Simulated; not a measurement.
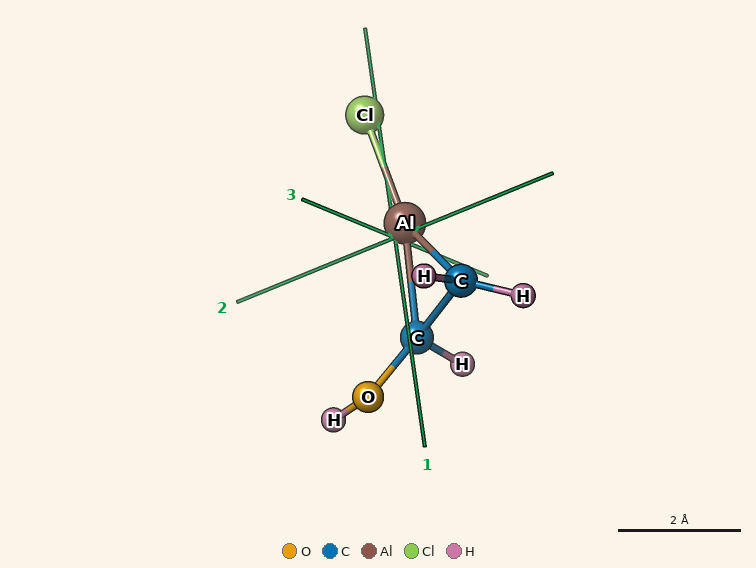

The three principal axes of inertia are drawn and numbered. Depth is shown by fading: the farther an atom, the more it takes the colour of the background. The geometry was computed by an optimisation with PBE0-D4/def2-TZVP. No frequency run is at hand to confirm it as a minimum. Masses are those of the most abundant isotopes; constants are for the rigid equilibrium geometry.

Which line is the a axis (least moment of inertia), which b and which c?

a is line 1, b is line 2, c is line 3; the moments are 49.4, 371, 405 u Å².

What kind of rotor is it, and what are its rotational constants in GHz?

An asymmetric top (C1): A = 10.2, B = 1.36, C = 1.25 GHz. Ray's parameter κ is −0.98, close to the prolate limit.

Run time: the PBE0-D4/def2-TZVP relaxation behind this (9 atoms in its input) needed 42 s of wall time on 4 threads of Arm Neoverse V1. The host was shared, so the time is rough. The program was a development build.
